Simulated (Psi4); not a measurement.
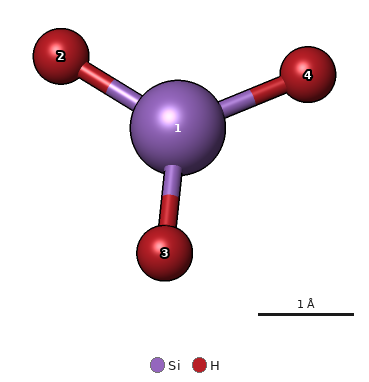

Fig. 1: The structure (ball-and-stick view, seen at a tilt; atoms are numbered from 1 in the order of the input).

## Single-point calculation of SiH$_{3}$ (charge +1)

- system: SiH$_{3}$, charge +1
- method: FNO-CCSD(T)/cc-pVTZ, RHF (Psi4 1.11)

The geometry was optimised with HF-3c/MINIX.

## Input (run.py)
```python
import psi4

psi4.set_memory('1600 MB')
psi4.set_num_threads(1)
psi4.core.set_output_file('run.log', False)

with open('h3si.xyz') as f:
    atoms = ''.join(f.readlines()[2:])
molecule = psi4.geometry('1 1\n' + atoms + 'symmetry c1')

psi4.set_options({
    'basis': 'cc-pVTZ',
    'scf_type': 'pk',
    'freeze_core': True,
})

E = psi4.energy("fno-ccsd(t)")
print(f'fno-ccsd(t) energy: {E:.10f} Eh')
for k, v in sorted(psi4.core.scalar_variables().items()):
    print(f'{k:45s} {v:18.10f}')
```

## File h3si.xyz
```
4
H3Si
Si     0.000131    -0.000013    -0.000075
H      0.703061     0.691148     1.138897
H     -0.121063    -1.501439    -0.010264
H     -0.585647     0.810548    -1.126542
```

Machine: 1 thread of Intel Xeon (Sapphire Rapids), 64 GiB of memory available, shared host.

Run as:
```bash
python run.py
```

## What the program printed
```
=> Loading Basis Set <=

    Name: CC-PVTZ
    Role: ORBITAL
    Keyword: BASIS

         ---------------------------------------------------------
                                   SCF
                              RHF Reference
                        1 Threads,   1525 MiB Core
         ---------------------------------------------------------

  ==> Geometry <==

    Molecular point group: c1
    Full point group: C1

    Geometry (in Angstrom), charge = 1, multiplicity = 1:

       Center              X                  Y                   Z               Mass
    ------------   -----------------  -----------------  -----------------  -----------------
         SI           0.000131405678    -0.000009622979    -0.000075293308    27.976926534650
         H            0.703061405678     0.691151377021     1.138896706692     1.007825032230
         H           -0.121062594322    -1.501435622979    -0.010264293308     1.007825032230
         H           -0.585646594322     0.810551377021    -1.126542293308     1.007825032230

  Running in c1 symmetry.

  Rotational constants: A =      4.91443  B =      4.91439  C =      2.45721 [cm^-1]
  Rotational constants: A = 147330.97902  B = 147329.66986  C =  73665.30408 [MHz]
  Nuclear repulsion =   15.363028826939653

  Charge       = 1
  Multiplicity = 1
  Electrons    = 16
  Nalpha       = 8
  Nbeta        = 8

  ==> Algorithm <==

  SCF Algorithm Type is PK.
  DIIS enabled.
  MOM disabled.
  Fractional occupation disabled.
  Guess Type is SAD.
  Energy threshold   = 1.00e-08
  Density threshold  = 1.00e-08
  Integral threshold = 1.00e-12

  ==> Primary Basis <==

  Basis Set: CC-PVTZ
    Blend: CC-PVTZ
    Number of shells: 30
    Number of basis functions: 76
    Number of Cartesian functions: 84
    Spherical Harmonics?: true
    Max angular momentum: 3

  ==> Integral Setup <==

  Using in-core PK algorithm.
   Calculation information:
      Number of atoms:                   4
      Number of AO shells:              30
      Number of primitives:             84
      Number of atomic orbitals:        84
      Number of basis functions:        76

      Integral cutoff                 1.00e-12
      Number of threads:                 1

  Performing in-core PK
  Using 8564402 doubles for integral storage.
  We computed 108270 shell quartets total.
  Whereas there are 108345 unique shell quartets.

  ==> DiskJK: Disk-Based J/K Matrices <==

    J tasked:                  Yes
    K tasked:                  Yes
    wK tasked:                  No
    Memory [MiB]:             1144
    Schwarz Cutoff:          1E-12

  Minimum eigenvalue in the overlap matrix is 3.4933410672E-03.
  Reciprocal condition number of the overlap matrix is 7.4858349937E-04.
    Using symmetric orthogonalization.

  ==> Pre-Iterations <==

  SCF Guess: Superposition of Atomic Densities via on-the-fly atomic UHF (no occupation information).

   -------------------------
    Irrep   Nso     Nmo
   -------------------------
     A         76      76
   -------------------------
    Total      76      76
   -------------------------

  ==> Iterations <==

                        Total Energy        Delta E     RMS |[F,P]|

   @RHF iter SAD:  -290.08054443260801   -2.90081e+02   0.00000e+00
   @RHF iter   1:  -290.32535688200824   -2.44812e-01   2.29616e-03 DIIS/ADIIS
   @RHF iter   2:  -290.35771748190280   -3.23606e-02   4.56305e-04 DIIS/ADIIS
   @RHF iter   3:  -290.35924974301872   -1.53226e-03   1.01836e-04 DIIS/ADIIS
   @RHF iter   4:  -290.35933195449462   -8.22115e-05   2.24613e-05 DIIS
   @RHF iter   5:  -290.35933588148998   -3.92700e-06   5.36471e-06 DIIS
   @RHF iter   6:  -290.35933610933660   -2.27847e-07   3.91496e-07 DIIS
   @RHF iter   7:  -290.35933611059755   -1.26096e-09   4.88163e-08 DIIS
   @RHF iter   8:  -290.35933611061608   -1.85310e-11   3.35229e-09 DIIS
  Energy and wave function converged.

  ==> Post-Iterations <==

    Orbital Energies [Eh]
    ---------------------

    Doubly Occupied:

       1A    -69.126364     2A     -6.468527     3A     -4.575151
       4A     -4.571525     5A     -4.571525     6A     -0.978352
       7A     -0.765959     8A     -0.765959

    Virtual:

       9A     -0.244005    10A     -0.100353    11A     -0.065507
      12A     -0.065506    13A      0.034354    14A      0.084668
      15A      0.084668    16A      0.084964    17A      0.084964
      18A      0.150268    19A      0.222639    20A      0.222640
      21A      0.230501    22A      0.304968    23A      0.464254
      24A      0.464256    25A      0.553804    26A      0.670420
      27A      0.700631    28A      0.700632    29A      0.863365
      30A      0.881908    31A      0.881909    32A      0.891165
      33A      0.891165    34A      0.992022    35A      0.992026
      36A      1.064435    37A      1.064435    38A      1.167551
      39A      1.169277    40A      1.219619    41A      1.219621
      42A      1.352426    43A      1.473944    44A      1.480014
      45A      1.480015    46A      2.183965    47A      2.338872
      48A      2.338872    49A      2.502769    50A      2.915921
      51A      2.915925    52A      3.177078    53A      3.186707
      54A      3.267128    55A      3.267129    56A      3.308757
      57A      3.308759    58A      3.384352    59A      3.510531
      60A      3.531387    61A      3.531392    62A      3.616813
      63A      3.616814    64A      3.710610    65A      3.919101
      66A      3.919103    67A      3.923924    68A      3.986219
      69A      3.986219    70A      4.073196    71A      4.073200
      72A      4.261009    73A      4.492994    74A      4.663514
      75A      4.663515    76A      4.837299

    Final Occupation by Irrep:
              A
    DOCC [     8 ]
    NA   [     8 ]
    NB   [     8 ]

  @RHF Final Energy:  -290.35933611061608

   => Energetics <=

    Nuclear Repulsion Energy =             15.3630288269396527
    One-Electron Energy =                -427.7980046516499328
    Two-Electron Energy =                 122.0756397140942227
    Total Energy =                       -290.3593361106160842

Computation Completed

Properties will be evaluated at   0.000000,   0.000000,   0.000000 [a0]

Properties computed using the SCF density matrix

 Multipole Moments:

 ------------------------------------------------------------------------------------
     Multipole            Electronic (a.u.)      Nuclear  (a.u.)        Total (a.u.)
 ------------------------------------------------------------------------------------

 L = 1.  Multiply by 2.5417464519 to convert [e a0] to [Debye]
 Dipole X            :          0.0046781           -0.0034168            0.0012612
 Dipole Y            :         -0.0003415            0.0002502           -0.0000912
 Dipole Z            :         -0.0026807            0.0019578           -0.0007230
 Magnitude           :                                                    0.0014566

 ------------------------------------------------------------------------------------

	total time  =          2 seconds =       0.03 minutes
 MINTS: Wrapper to libmints.

   Calculation information:
      Number of threads:                 1
      Number of atoms:                   4
      Number of AO shells:              30
      Number of SO shells:              30
      Number of primitives:             84
      Number of atomic orbitals:        84
      Number of basis functions:        76

      Number of irreps:                  1
      Integral cutoff                 1.00e-12
      Number of functions per irrep: [  76 ]

 OEINTS: Overlap, kinetic, potential, dipole, and quadrupole integrals
         stored in file 35.

      Computing two-electron integrals...done
      Computed 4102764 non-zero two-electron integrals.
        Stored in file 33.

        *******************************************************
        *                                                     *
        *               Frozen Natural Orbitals               *
        *                                                     *
        *******************************************************

        ==> Transform (OV|OV) integrals <==

	Presorting SO-basis two-electron integrals.
	Sorting File: SO Ints (nn|nn) nbuckets = 1
	Constructing frozen core operators
	Starting first half-transformation.
	Sorting half-transformed integrals.
	First half integral transformation complete.
	Starting second half-transformation.
	Two-electron integral transformation complete.

        ==> Build MP2 amplitudes, OPDM, and NOs <==

        OS MP2 correlation energy:            -0.095679664803
        SS MP2 correlation energy:            -0.007380578875
        MP2 correlation energy:               -0.103060243678
      * MP2 total energy:                   -290.462396354295

        Cutoff for significant NO occupancy: 1.000e-06

        No. virtuals per irrep (original):  [  68 ]
        No. virtuals per irrep (truncated): [  68 ]

        Retaining 68 of 68 virtual orbitals.

	total time  =          0 seconds =       0.00 minutes

        ==> Transform all two-electron integrals <==

	Presorting SO-basis two-electron integrals.
	Sorting File: SO Ints (nn|nn) nbuckets = 1
	Constructing frozen core operators
	Starting first half-transformation.
	Sorting half-transformed integrals.
	First half integral transformation complete.
	Starting second half-transformation.
	Two-electron integral transformation complete.

	total time  =          1 seconds =       0.02 minutes

        **********************************************************
        *                                                        *
        *                   CCSD Integral Sort                   *
        *                                                        *
        **********************************************************

        CC integral sort will use                    251.94 mb

        Number of (ab|cd) temporary files:                2
        Number of (ab|ci) temporary files:                3
        Starting temporary file number:                 270

        Initial sort........done.

        Sort (IJ|KL)........done.
        Sort (IJ|KA) 1/2....done.
        Sort (IJ|KA) 2/2....done.
        Sort (IA|JB)........done.
        Sort (IJ|AB)........done.
        Sort (IA|BC) 1/3....done.
        Sort (IA|BC) 2/3....done.
        Sort (IA|BC) 3/3....done.
        Sort (AB|CD) 1/2....done.
        Sort (AB|CD) 2/2....done.

	total time  =          1 seconds =       0.02 minutes

        *****************************************************
        *                                                   *
        *                       CCSD                        *
        *                                                   *
        *****************************************************

  ==> Input parameters <==

        Freeze core orbitals?                 yes
        Use frozen natural orbitals?          yes
        r_convergence:                  1.000e-07
        e_convergence:                  1.000e-06
        Number of DIIS vectors:                 8
        Number of frozen core orbitals:         5
        Number of active occupied orbitals:     3
        Number of active virtual orbitals:     68
        Number of frozen virtual orbitals:      0

  ==> Memory <==

        available memory =                           1525.88 mb
        minimum memory requirements for CCSD =          1.03 mb
        (T) algorithm:                                  0.65 mb (low-memory)
        memory requirements for CCSD(T) =               0.65 mb

  ==> Define tiling <==

        v(ab,cd) diagrams will be evaluated in   1 blocks.
        v(ab,ci) diagrams will be evaluated in   1 blocks over ov2.
        v(ab,ci) diagrams will be evaluated in   1 blocks over ov.

  Allocate cpu memory (    43.02 mb).....done.
  Initialize cpu memory..................done.

  ==> MP4(SDQ) <==

        1st-order doubles amplitudes...............done.
        MP2 energy.................................done.
        MP3 energy.................................done.
        2nd-order singles and doubles amplitudes...done.
        MP4(SD)....................................done.
        MP4(Q).....................................done.

  Begin singles and doubles coupled cluster iterations

   Iter  DIIS          Energy       d(Energy)          |d(T)|     time
      0   0 1   -0.1256105593   -0.1256105593    0.0148917859        0
      1   1 1   -0.1268916831   -0.0012811237    0.0063147435        0
      2   2 1   -0.1277244628   -0.0008327797    0.0028515665        1
      3   3 1   -0.1276824098    0.0000420530    0.0004208875        0
      4   4 1   -0.1276821301    0.0000002797    0.0000888603        0
      5   5 1   -0.1276846464   -0.0000025163    0.0000283444        0
      6   6 1   -0.1276846593   -0.0000000129    0.0000048901        0
      7   7 1   -0.1276845366    0.0000001227    0.0000017399        0
      8   8 1   -0.1276845545   -0.0000000179    0.0000003713        0
      9   8 2   -0.1276845541    0.0000000004    0.0000000678        0

  CCSD iterations converged!

        T1 diagnostic:                         0.009058255658
        D1 diagnostic:                         0.015794648375

        OS MP2 FNO correction:                -0.000000000000
        SS MP2 FNO correction:                -0.000000000000
        MP2 FNO correction:                   -0.000000000000

        OS MP2 correlation energy:            -0.095679664803
        SS MP2 correlation energy:            -0.007380578875
        MP2 correlation energy:               -0.103060243678
      * MP2 total energy:                   -290.462396354295

        OS MP2.5 correlation energy:          -0.104780091758
        SS MP2.5 correlation energy:          -0.007941140006
        MP2.5 correlation energy:             -0.112721231764
      * MP2.5 total energy:                 -290.472057342380

        OS MP3 correlation energy:            -0.113880518713
        SS MP3 correlation energy:            -0.008501701136
        MP3 correlation energy:               -0.122382219849
      * MP3 total energy:                   -290.481718330465

        OS MP4(SDQ) correlation energy:       -0.117998409745
        SS MP4(SDQ) correlation energy:       -0.007040422407
        MP4(SDQ) correlation energy:          -0.126528440957
      * MP4(SDQ) total energy:              -290.485864551573

        OS CCSD correlation energy:           -0.119262318747
        SS CCSD correlation energy:           -0.008422235367
        CCSD correlation energy:              -0.127684554115
      * CCSD total energy:                  -290.487020664731

  Total time for CCSD iterations:        0.24 s (user)
                                         0.33 s (system)
                                            1 s (total)

  Time per iteration:                    0.02 s (user)
                                         0.03 s (system)
                                         0.11 s (total)

	total time  =          1 seconds =       0.02 minutes

        ==> Resort (ov|vv) integrals for low-memory (T) computation <==

        *******************************************************
        *                                                     *
        *                      CCSD(T)                        *
        *                                                     *
        *******************************************************

        Using low-memory algorithm.

        num_threads:                      1
        available memory:        1525.88 mb
        memory requirements:        0.65 mb

        Number of abc combinations: 54740

        Computing (T) correction...

        % complete  total time
              10.0         0 s
              20.0         1 s
              30.0         1 s
              40.0         1 s
              50.0         1 s
              60.0         1 s
              70.0         1 s
              80.0         1 s
              90.0         1 s

        (T) energy                            -0.002308902817

        CCSD(T) correlation energy            -0.129993456932
      * CCSD(T) total energy                -290.489329567548

	total time  =          1 seconds =       0.02 minutes
```

## Standard output
```
fno-ccsd(t) energy: -290.4893295675 Eh
(T) CORRECTION ENERGY                              -0.0023089028
CC D1 DIAGNOSTIC                                    0.0157946484
CC T1 DIAGNOSTIC                                    0.0090582557
CCSD CORRELATION ENERGY                            -0.1276845541
CCSD DOUBLES ENERGY                                -0.1276845541
CCSD ITERATIONS                                    10.0000000000
CCSD OPPOSITE-SPIN CORRELATION ENERGY              -0.1192623187
CCSD SAME-SPIN CORRELATION ENERGY                  -0.0084222354
CCSD SINGLES ENERGY                                 0.0000000000
CCSD TOTAL ENERGY                                -290.4870206647
CCSD(T) CORRELATION ENERGY                         -0.1299934569
CCSD(T) TOTAL ENERGY                             -290.4893295675
CURRENT CORRELATION ENERGY                         -0.1299934569
CURRENT ENERGY                                   -290.4893295675
CURRENT REFERENCE ENERGY                         -290.3593361106
DD SOLVATION ENERGY                                 0.0000000000
HF KINETIC ENERGY                                 290.2034122994
HF POTENTIAL ENERGY                              -580.5627484100
HF TOTAL ENERGY                                  -290.3593361106
HF VIRIAL RATIO                                     2.0005372914
MP2 CORRELATION ENERGY                             -0.1030602437
MP2 DOUBLES ENERGY                                 -0.1030602437
MP2 OPPOSITE-SPIN CORRELATION ENERGY               -0.0956796648
MP2 SAME-SPIN CORRELATION ENERGY                   -0.0073805789
MP2 SINGLES ENERGY                                  0.0000000000
MP2 TOTAL ENERGY                                 -290.4623963543
MP2.5 CORRELATION ENERGY                           -0.1127212318
MP2.5 DOUBLES ENERGY                               -0.1127212318
MP2.5 OPPOSITE-SPIN CORRELATION ENERGY             -0.1047800918
MP2.5 SAME-SPIN CORRELATION ENERGY                 -0.0079411400
MP2.5 SINGLES ENERGY                                0.0000000000
MP2.5 TOTAL ENERGY                               -290.4720573424
MP3 CORRELATION ENERGY                             -0.1223822198
MP3 DOUBLES ENERGY                                 -0.1223822198
MP3 OPPOSITE-SPIN CORRELATION ENERGY               -0.1138805187
MP3 SAME-SPIN CORRELATION ENERGY                   -0.0085017011
MP3 SINGLES ENERGY                                  0.0000000000
MP3 TOTAL ENERGY                                 -290.4817183305
MP4(SDQ) CORRELATION ENERGY                        -0.1265284410
MP4(SDQ) TOTAL ENERGY                            -290.4858645516
NUCLEAR REPULSION ENERGY                           15.3630288269
ONE-ELECTRON ENERGY                              -427.7980046516
PCM POLARIZATION ENERGY                             0.0000000000
PE ENERGY                                           0.0000000000
SCF ITERATION ENERGY                             -290.3593361106
SCF ITERATIONS                                      8.0000000000
SCF TOTAL ENERGY                                 -290.3593361106
TWO-ELECTRON ENERGY                               122.0756397141
```

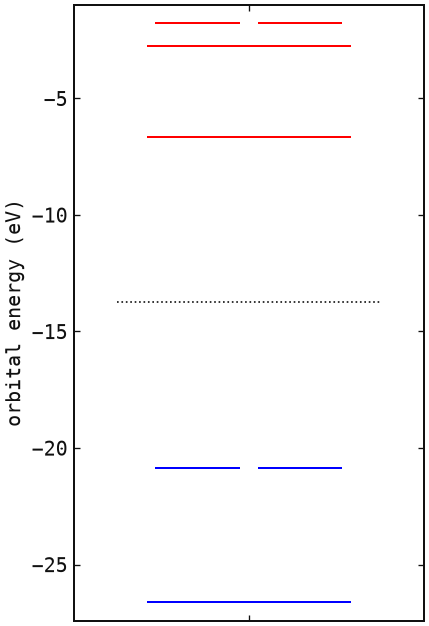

Fig. 2: Orbital energies near the frontier (SCF reference); the dotted line parts filled from empty levels, and levels within 0.02 eV of each other stand side by side. Highest filled −20.84 eV, lowest empty −6.64 eV, 14.20 eV apart.

## Key numbers

- outcome: converged
- total energy: −290.489330 hartree
- SCF energy: −290.359336 hartree
- MP2 energy: −290.462396 hartree
- CCSD energy: −290.487021 hartree
- correlation energy: −0.129993 hartree
- (T) correction: −0.002309 hartree
- basis functions: 76
- T1 diagnostic: 0.009
- HOMO of the SCF reference: −20.84 eV
- LUMO of the SCF reference: −6.64 eV
- wall time: 7.8 s
- peak memory: 0.45 GiB
